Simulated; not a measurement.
**C2H9FN2Si: density, localisation and related maps**

```
atom    x (Å)    y (Å)    z (Å)
   C  -0.2069  -1.2263   1.3520
   C   0.3217  -0.5492   0.0994
   N   1.6706  -0.9272  -0.1353
   F  -0.4274  -1.0077  -0.9543
   N   0.0990   0.8723   0.0854
  Si  -1.0959   1.7236  -0.8461
   H  -0.0427  -2.3016   1.2950
   H  -1.2734  -1.0308   1.4446
   H   0.2949  -0.8339   2.2380
   H   2.1205  -0.3207  -0.7948
   H   2.2145  -0.9893   0.7026
   H   0.6439   1.3776   0.7546
   H  -0.9889   3.1334  -0.3980
   H  -0.8518   1.6699  -2.3044
   H  -2.4750   1.2447  -0.5949
```

All numbers below come from RHF/def2-SVP.

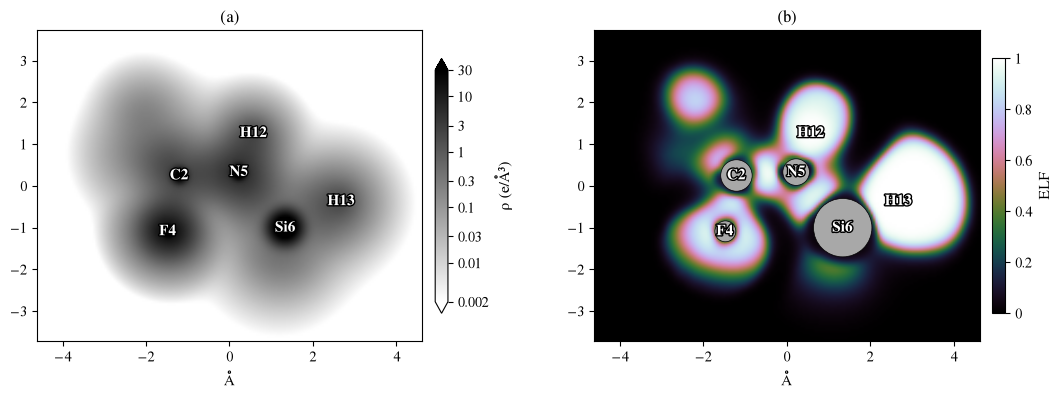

Figure 1. (a) total electron density; (b) ELF on the plane of atoms Si6, N5 and H12. Grey discs cover the atomic cores in the ELF map.

**Interpret the plot.**

Atoms in the plane: C, F, N, Si and H.
C–F (1.37 Å): ρ is about 2.2 e/Å³ halfway, with its minimum of 1.6 e/Å³ about 0.5 Å from C; the ELF peaks at about 0.85 between the atoms (a shared but strongly polarised pair).
C–N (1.44 Å): the density is about 2.1 e/Å³ at the midpoint; the ELF peaks at about 0.95 between the atoms: localised, covalent bonding.
Si–N (1.74 Å): ρ is about 1.1 e/Å³ halfway; the ELF peaks at about 0.90 between the atoms: a polar covalent bond.
N–H (1.00 Å): ρ at the midpoint is about 2.8 e/Å³; the ELF climbs to about 1 towards the hydrogen, as it does in any bond to H (an ordinary covalent bond to hydrogen).
Si–H (1.48 Å): the density is about 0.76 e/Å³ at the midpoint; the ELF climbs to about 1 towards the hydrogen.
The ELF also peaks beside F4, away from the bonds: lone-pair regions.

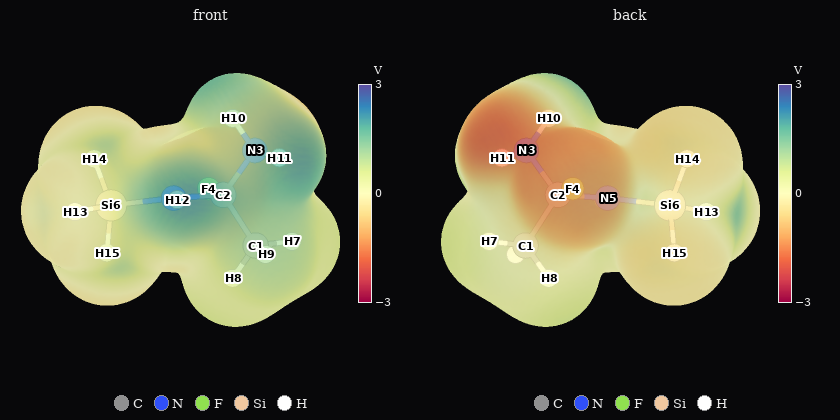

Figure 2. The electrostatic potential painted on the density surface at 0.002 e/bohr³, seen from the front and from behind; red is negative and blue positive.

**Describe the electrostatic potential map.**

The most negative region (about −1.8 V) lies over N3, the most positive (about +2.0 V) over H11 and H12. N3 is a likely acceptor of a hydrogen bond.

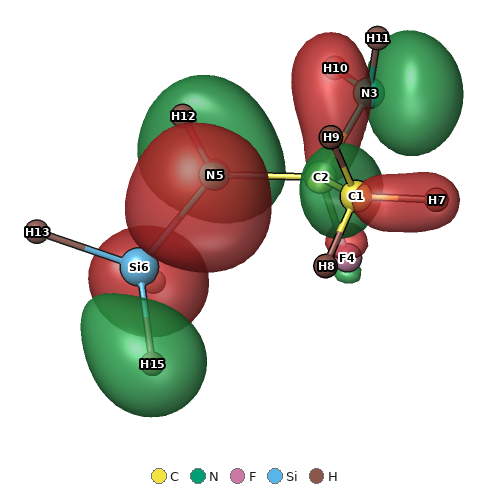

Figure 3. The HOMO at ±0.1 Å⁻³ᐟ² (green and red are the two phases), seen at an oblique angle.

**What is the character of this orbital?**

By Hirshfeld shares it lies mainly on N5 (about 45 %) and N3 (about 15 %). Its energy is −10.37 eV.

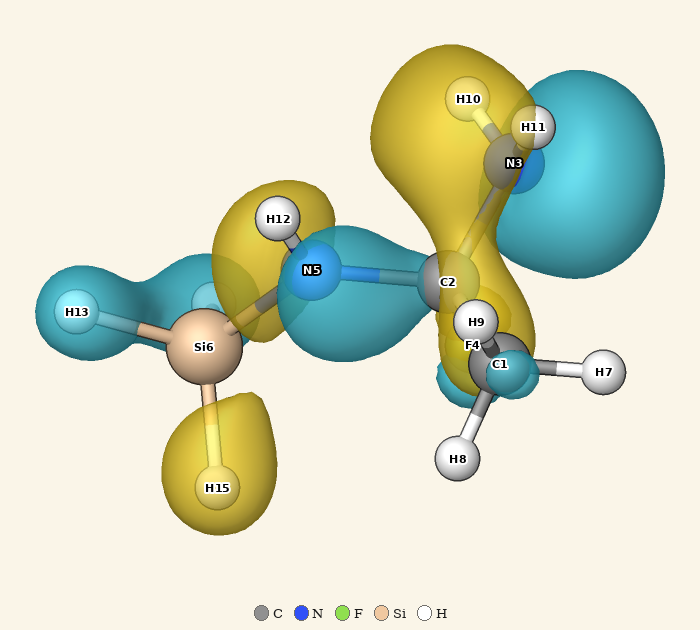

Figure 4. The HOMO−1 at ±0.1 Å⁻³ᐟ² (yellow and cyan are the two phases), seen at a tilt.

**Describe this orbital and give its energy.**

Its weight (Hirshfeld) is mainly on N3 (about 55 %), N5 (about 10 %) and C2 (about 5 %). Its energy is −11.72 eV.

Cost: the run behind this (15 atoms in its input) took 47 s of wall time on 2 threads of Arm Neoverse V2, with a peak memory of 0.35 GiB. Command: `dft run input.yaml --threads 2 --pin off --max-ram 3072MiB --backend cpu --events-out ev --progress --plain --runs-dir out`. The host was shared, so the time is rough. The program was a development build.
